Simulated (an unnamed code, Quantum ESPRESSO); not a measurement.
# Pt(110), 7 layers: vacuum level and surface dipole, part 2 of 6

Aim: the work function of each face of Pt(110), 7 layers, and how it moves with functional, pseudopotentials and boundary condition.

Quantum ESPRESSO 7.5; plane-wave DFT, PBE, GBRV ultrasoft pseudopotentials; cross-check by the unnamed code with PAW datasets.

So far. Step 2 (Relaxing the ions): The relaxation lowers the energy by 25 meV an atom. On the free atoms the largest force ends at 0.014 eV/Å.

## 3. Self-consistent run

One self-consistent run gives the Fermi level and the density from which pp.x builds the potential.

The input, scf.in:

```
&control
  prefix = 'scf'
  outdir = './out'
  pseudo_dir = './pseudo'
  calculation = 'scf'
  tprnfor = .true.
/
&system
  ibrav = 0
  nat = 7
  ntyp = 1
  ecutwfc = 40
  ecutrho = 200
  occupations = 'smearing'
  smearing = 'mv'
  degauss = 0.02
/
&electrons
  conv_thr = 1e-07
  mixing_beta = 0.4
  electron_maxstep = 120
  mixing_mode = 'local-TF'
/
ATOMIC_SPECIES
  Pt  195.0840  pt_pbe_v1.4.uspp.F.UPF
CELL_PARAMETERS angstrom
  3.92000000000000 0.00000000000000 0.00000000000000
  0.00000000000000 2.77185858225127 0.00000000000000
  0.00000000000000 0.00000000000000 24.31557574675380
ATOMIC_POSITIONS crystal
  Pt  0.000000000000 0.000000000000 0.330140267500
  Pt  0.500000000000 0.500000000000 0.379885001800
  Pt  0.000000000000 0.000000000000 0.443002407000
  Pt  0.500000000000 0.500000000000 0.500000000000
  Pt  0.000000000000 0.000000000000 0.556997593000
  Pt  0.500000000000 0.500000000000 0.620114998200
  Pt  0.000000000000 0.000000000000 0.669859732500
K_POINTS automatic
  8 10 1 0 0 0
```

Started as:

```sh
OMP_NUM_THREADS=1 mpirun -n 8 pw.x -nk 4 -in scf.in > scf.out
```

What it wrote:

```text
[banner, memory and clock lines left out]
Program PWSCF v.7.5 starts
[citation notice left out]

[...]
Message from routine setup:
[...]
bravais-lattice index     =            0
     lattice parameter (alat)  =       7.4077  a.u.
     unit-cell volume          =    1782.9464 (a.u.)^3
     number of atoms/cell      =            7
     number of atomic types    =            1
     number of electrons       =       112.00
     number of Kohn-Sham states=           67
     kinetic-energy cutoff     =      40.0000  Ry
     charge density cutoff     =     200.0000  Ry
     scf convergence threshold =      1.0E-07
     mixing beta               =       0.4000
     number of iterations used =            8  local-TF  mixing
     Exchange-correlation=  SLA  PW   PBX  PBC
                           (   1   4   3   4   0   0   0)

[...]
PseudoPot. # 1 for Pt read from file:
     ./pseudo/pt_pbe_v1.4.uspp.F.UPF
     Pseudo is Ultrasoft + core correction, Zval = 16.0
     Generated by new atomic code, or converted to UPF format
     Using radial grid of  985 points,  6 beta functions with:
                l(1) =   0
                l(2) =   0
                l(3) =   1
                l(4) =   1
                l(5) =   2
                l(6) =   2
     Q(r) pseudized with  8 coefficients,  rinner =    1.300   1.300   1.300
                                                       1.300   1.300

     atomic species   valence    mass     pseudopotential
     Pt               16.00   195.08400     Pt( 1.00)

      8 Sym. Ops., with inversion, found

[...]
number of k points=    30  Marzari-Vanderbilt smearing, width (Ry)=  0.0200
[...]
Dense  grid:    85213 G-vectors     FFT dimensions: (  36,  24, 216)

     Smooth grid:    60937 G-vectors     FFT dimensions: (  30,  24, 192)

     Initial potential from superposition of free atoms

     starting charge     108.4999, renormalised to     112.0000

     negative rho (up, down):  1.341E+00 0.000E+00
     Starting wfcs are   84 randomized atomic wfcs

     Self-consistent Calculation

     iteration #  1     ecut=    40.00 Ry     beta= 0.40
     Davidson diagonalization with overlap
     ethr =  1.00E-02,  avg # of iterations =  6.7

     negative rho (up, down):  1.271E+00 0.000E+00

     total energy              =   -1474.93070432 Ry
     estimated scf accuracy    <      17.55285653 Ry

     iteration #  2     ecut=    40.00 Ry     beta= 0.40
[...]
negative rho (up, down):  1.235E+00 0.000E+00

[...]
total energy              =   -1474.52554711 Ry
     estimated scf accuracy    <       2.67313542 Ry

     iteration #  3     ecut=    40.00 Ry     beta= 0.40
[...]
negative rho (up, down):  1.234E+00 0.000E+00

[...]
total energy              =   -1474.63420416 Ry
     estimated scf accuracy    <       0.27223958 Ry

     iteration #  4     ecut=    40.00 Ry     beta= 0.40
[...]
negative rho (up, down):  1.244E+00 0.000E+00

[...]
total energy              =   -1474.67526397 Ry
     estimated scf accuracy    <       0.01721070 Ry

     iteration #  5     ecut=    40.00 Ry     beta= 0.40
[...]
negative rho (up, down):  1.260E+00 0.000E+00

[...]
total energy              =   -1474.67536615 Ry
     estimated scf accuracy    <       0.00375560 Ry

     iteration #  6     ecut=    40.00 Ry     beta= 0.40
[...]
negative rho (up, down):  1.266E+00 0.000E+00

[...]
total energy              =   -1474.67530636 Ry
     estimated scf accuracy    <       0.00138826 Ry

[...]
iteration # 12     ecut=    40.00 Ry     beta= 0.40
[...]
negative rho (up, down):  1.245E+00 0.000E+00

[...]
total energy              =   -1474.67404284 Ry
     estimated scf accuracy    <       0.00000924 Ry

     iteration # 13     ecut=    40.00 Ry     beta= 0.40
[...]
negative rho (up, down):  1.245E+00 0.000E+00

[...]
total energy              =   -1474.67404330 Ry
     estimated scf accuracy    <       0.00000073 Ry

     iteration # 14     ecut=    40.00 Ry     beta= 0.40
[...]
negative rho (up, down):  1.245E+00 0.000E+00

[...]
total energy              =   -1474.67404345 Ry
     estimated scf accuracy    <       0.00000018 Ry

     iteration # 15     ecut=    40.00 Ry     beta= 0.40
[...]
negative rho (up, down):  1.245E+00 0.000E+00

[...]
End of self-consistent calculation

          k = 0.0000 0.0000 0.0000 (  7637 PWs)   bands (ev):

   -47.1072 -47.0966 -47.0380 -46.9850 -46.9531 -46.9049 -46.8816 -46.8741
   -46.8077 -46.8001 -46.7642 -46.7395 -46.7216 -46.7198 -46.6495 -46.3094
   -46.3094 -46.2846 -46.2846 -46.0998 -46.0988  -3.7401  -2.5786  -1.1860
    -0.8017  -0.3380  -0.2311   0.1541   0.1970   0.9984   1.3161   1.6485
     1.7459   1.8993   1.9101   2.3327   2.3372   2.3515   2.7075   2.8284
     2.8953   2.8978   3.2111   3.4274   3.7429   3.9835   3.9886   4.1832
     4.2900   4.3164   4.4565   4.5939   5.0544   5.1809   5.4948   5.5366
     5.6625   5.9813   6.1073   6.2935   7.3877   8.9316   9.7676  10.3319
    11.0938  11.2642  11.3463

          k = 0.0000 0.1414 0.0000 (  7601 PWs)   bands (ev):

   -47.0979 -47.0963 -47.0301 -46.9843 -46.9479 -46.9267 -46.9006 -46.8812
   -46.8301 -46.8279 -46.7542 -46.7491 -46.7454 -46.7158 -46.6486 -46.3324
   -46.3323 -46.2864 -46.2864 -46.0969 -46.0960  -3.4741  -2.3282  -0.9741
    -0.5644  -0.0992  -0.0890   0.3604   0.4555   1.0570   1.1705   1.4023
     1.6356   1.6771   1.6915   1.9720   2.3554   2.4169   2.5205   2.7545
     2.9859   2.9992   3.2612   3.5973   3.6626   3.8783   4.0338   4.2096
     4.2412   4.3616   4.6008   4.6929   4.8997   5.2531   5.3522   5.4778
     5.6917   5.8081   6.1079   6.2763   7.5995   9.9418   9.9804  10.5347
    11.3214  11.4917  11.8378

[...]
the Fermi energy is     5.8050 ev

!    total energy              =   -1474.67404346 Ry
     estimated scf accuracy    <       0.00000005 Ry
     smearing contrib. (-TS)   =      -0.00018756 Ry
     internal energy E=F+TS    =   -1474.67385590 Ry

     The total energy is F=E-TS. E is the sum of the following terms:
     one-electron contribution =  -11259.75523264 Ry
     hartree contribution      =    5663.99397117 Ry
     xc contribution           =    -398.11378255 Ry
     ewald contribution        =    4519.20118813 Ry

     convergence has been achieved in  15 iterations

     negative rho (up, down):  1.245E+00 0.000E+00

     Forces acting on atoms (cartesian axes, Ry/au):

     atom    1 type  1   force =     0.00000000    0.00000000   -0.00050673
     atom    2 type  1   force =     0.00000000    0.00000000    0.00054750
     atom    3 type  1   force =     0.00000000    0.00000000   -0.00536740
     atom    4 type  1   force =     0.00000000    0.00000000    0.00000000
     atom    5 type  1   force =     0.00000000    0.00000000    0.00536740
     atom    6 type  1   force =     0.00000000    0.00000000   -0.00054750
     atom    7 type  1   force =     0.00000000    0.00000000    0.00050673

     Total force =     0.007664     Total SCF correction =     0.001218
     SCF correction compared to forces is large: reduce conv_thr to get better values

[...]
```

The run needed 15 iterations to bring the estimated error under 1e-07 Ry; the largest force on any atom, held or free, is 0.14 eV/Å.

## 4. Potential by pp.x

plot_num = 11 writes the bare and Hartree potential. It leaves out exchange and correlation, which fade slowly, so it flattens close to the surface.

The input, pot.in:

```
&inputpp
  prefix = 'scf'
  outdir = './out'
  filplot = 'pot.dat'
  plot_num = 11
/
```

Started as:

```sh
OMP_NUM_THREADS=1 mpirun -n 8 pp.x -in pot.in > pot.out
```

What it wrote:

```text
[banner, memory and clock lines left out]
Program POST-PROC v.7.5 starts

          URL

     ./out/scf.save/

     IMPORTANT: XC functional enforced from input :
     Exchange-correlation= PBE
                           (   1   4   3   4   0   0   0)
     Any further DFT definition will be discarded
     Please, verify this is what you really want

     negative rho (up, down):  1.245E+00 0.000E+00

     Calling punch_plot, plot_num =  11
     Writing data to file  pot.dat
     Message from routine chdens:
     namelist plot not found or invalid, exiting
```

Numbers from this step:

| Quantity | Value |
| --- | --- |
| work function of the upper face | 5.274 eV |
| slope of the potential above | 1.25e-4 eV/Å |
| upper vacuum line continued to the top atoms, over the Fermi level | 5.273 eV |
| work function of the lower face | 5.274 eV |
| slope of the potential below | -9.51e-5 eV/Å |
| lower vacuum line continued to the bottom atoms, over the Fermi level | 5.274 eV |

The potential energy, planar mean oscillates, so the rows of the table below give means over windows of 1.35 Å about each position, cut where the curve ends. Its maxima inside the range that stand out by 2 % of the span (Å: eV): 8.7: -12.8, 10.0: -6.19, 11.5: -9.11, 12.8: -9.11, 14.3: -6.19, 15.6: -12.8. Its minima: 8.1: -14.7, 9.1: -15.1, 10.8: -14.6, 12.2: -14.9, 13.5: -14.6, 15.2: -15.1, 16.2: -14.7.

Electrostatic potential energy of an electron; zero at the Fermi level. Potential energy, planar mean against z; means over each step:

```
z (Å)  potential energy, planar mean (eV)
 0.68                                5.27
 2.03                                5.27
 3.38                                5.27
 4.73                                5.27
 6.08                                4.94
 7.43                               -4.84
 8.78                               -14.0
10.13                               -10.4
11.48                               -12.2
12.83                               -12.2
14.18                               -10.4
15.53                               -14.0
16.88                               -5.05
18.23                                4.93
19.58                                5.27
20.93                                5.27
22.28                                5.27
23.63                                5.27
```

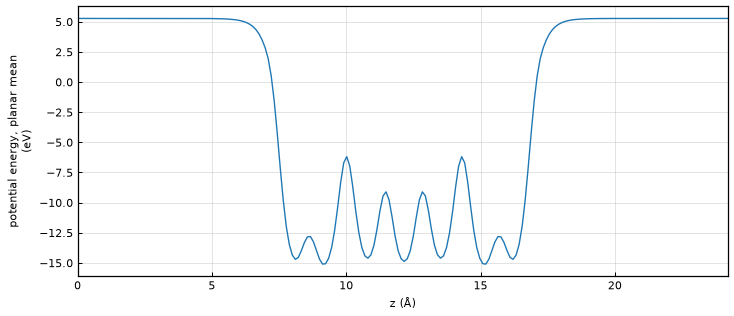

Potential energy, planar mean, plotted against z.

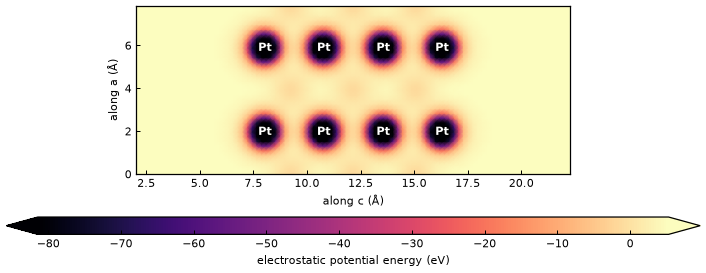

Electrostatic potential energy in the ca plane at fractional y = 0.000, with atoms of Pt within 0.2 Å of it. With pseudopotentials it is smooth inside the atoms' cores, unlike the true potential. The map starts off the cell's origin, so that atoms lie inside it. The far vacuum is left out of the map.

The vacuum is flat to 0.1 meV/Å, so its level is well defined. Inside the slab the curve depends on the local part of the pseudopotentials; only the vacuum level has a meaning of its own.

## 5. Planar and running averages

A running mean over one period damps the atomic wiggles and leaves the mean of this pseudopotential's potential.

The input, avg.in:

```
1
pot.dat
1.0
702
3
2.6190267883
```

Started as:

```sh
OMP_NUM_THREADS=1 average.x < avg.in > avg.out
```

What it wrote:

```text
[banner, memory and clock lines left out]
Program AVERAGE v.7.5 starts

          URL

     Reading header from file  pot.dat
     Reading data from file  pot.dat
     Output written to file avg.dat

[...]
```

Numbers from this step:

| Property | Result |
| --- | --- |
| average.x's running mean inside the slab, on the run's own zero | -5.993 eV |
| mean potential by an exact Fourier window inside the slab, on the run's own zero | -5.991 eV |

The potential energy (planar mean) oscillates, so the rows of the table below give means over windows of 1.42 Å about each position, cut where the curve ends. Its maxima inside the range that stand out by 2 % of the span (Å: eV): 8.6: -12.8, 10.0: -6.23, 11.4: -9.14, 12.9: -9.09, 14.3: -6.18, 15.7: -12.8. Its minima: 8.1: -14.7, 9.2: -15.1, 10.8: -14.6, 12.2: -14.9, 13.5: -14.6, 15.1: -15.1, 16.2: -14.7.

Electrostatic potential energy of an electron; zero at the Fermi level; window 1.3859 Å. Potential energy against z; means over each step:

```
z (Å)  planar mean (eV)  running mean (eV)
 0.71              5.27               5.27
 2.13              5.27               5.27
 3.55              5.27               5.27
 4.97              5.26               5.25
 6.39              4.43               3.76
 7.81             -9.51              -8.75
 9.23             -12.7              -12.6
10.65             -11.4              -11.4
12.07             -12.3              -12.3
13.49             -11.8              -11.6
14.91             -11.9              -12.1
16.33             -11.2              -10.3
17.75              3.88               2.93
19.17              5.25               5.23
20.59              5.27               5.27
22.01              5.27               5.27
23.43              5.27               5.27
```

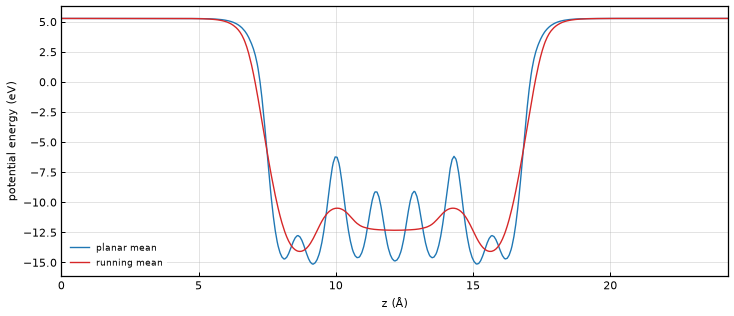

Potential energy, plotted against z.

Where the running mean is not flat inside, average.x's window, rounded to the grid, doesn't match the spacings there.

## 6. Density by pp.x

plot_num = 0 writes the valence density.

The input, rho.in:

```
&inputpp
  prefix = 'scf'
  outdir = './out'
  filplot = 'rho.dat'
  plot_num = 0
/
```

Started as:

```sh
OMP_NUM_THREADS=1 mpirun -n 8 pp.x -in rho.in > rho.out
```

What it wrote:

```text
[banner, memory and clock lines left out]
Program POST-PROC v.7.5 starts

          URL

     ./out/scf.save/

     IMPORTANT: XC functional enforced from input :
     Exchange-correlation= PBE
                           (   1   4   3   4   0   0   0)
     Any further DFT definition will be discarded
     Please, verify this is what you really want

     negative rho (up, down):  1.245E+00 0.000E+00

     Calling punch_plot, plot_num =   0
     Writing data to file  rho.dat
     Message from routine chdens:
     namelist plot not found or invalid, exiting
```

Read from the output:

```
electrons by integration : 112.0 e
```

The valence density, planar mean oscillates, so the rows of the table below give means over windows of 2 Å about each position, cut where the curve ends. Its maxima inside the range that stand out by 2 % of the span (Å: e/Å³): 7.8: 1.13, 8.3: 1.28, 9.0: 1.27, 9.5: 1.20, 10.6: 1.18, 11.0: 1.22, 11.9: 1.22, 12.4: 1.22, 13.3: 1.22, 13.7: 1.18, 14.9: 1.20, 15.3: 1.27, 16.0: 1.28, 16.5: 1.13. Its minima: 8.0: 1.09, 8.7: 1.08, 9.2: 1.15, 10.0: 0.610, 10.8: 1.11, 11.5: 0.786, 12.2: 1.13, 12.8: 0.786, 13.5: 1.11, 14.3: 0.610, 15.1: 1.15, 15.6: 1.08, 16.3: 1.09.

Mean over planes. Table of valence density, planar mean by z; means over each step:

```
z (Å)  valence density, planar mean (e/Å³)
    4                               7.7e-5
    6                               0.0215
    8                                0.933
   10                                 1.02
   12                                 1.03
   14                                 1.00
   16                                 1.09
   18                               0.0577
   20                               1.8e-4
   22                                    0
```

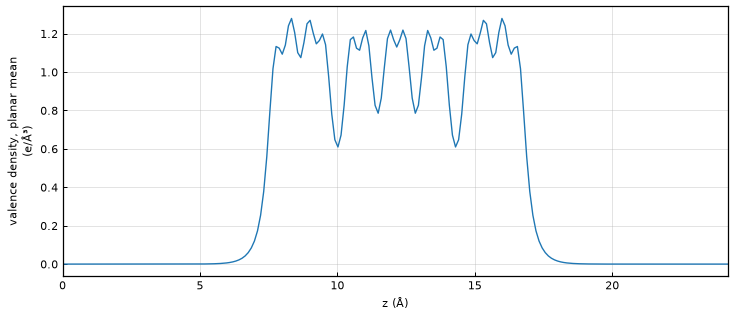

Valence density, planar mean, plotted against z.

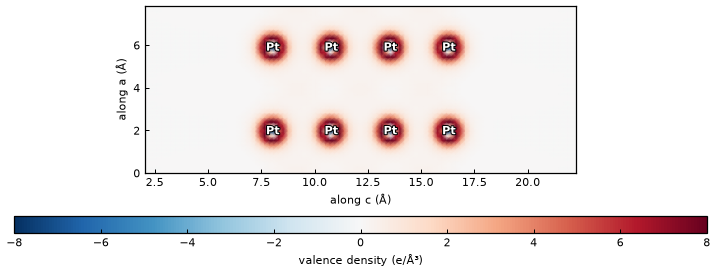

Valence density in the ca plane at fractional y = 0.000, with atoms of Pt within 0.2 Å of it. It is the smooth field of the valence electrons, not physical close to the nuclei. The map starts off the cell's origin, so that atoms lie inside it. The far vacuum is left out of the map.

The density integrates to 112.000 electrons, as the 112 of the input ask.

(Part 2 of 6 ends here.)

[Logs are printed without paths, hosts, clocks, repeated set-up lines and the standing remarks that a program may print on its own settings, such as how far it seeks lower states.]

[Hosts, paths, dates, database ids (printed as entryN), source tags and the programs' standing remarks are cut or masked in the printed files.]

[Maps of the electrostatic potential energy from the unnamed code leave out the sawtooth potential of an applied field or a dipole correction, so their vacuum need not be flat; planar profiles and work functions include it.]
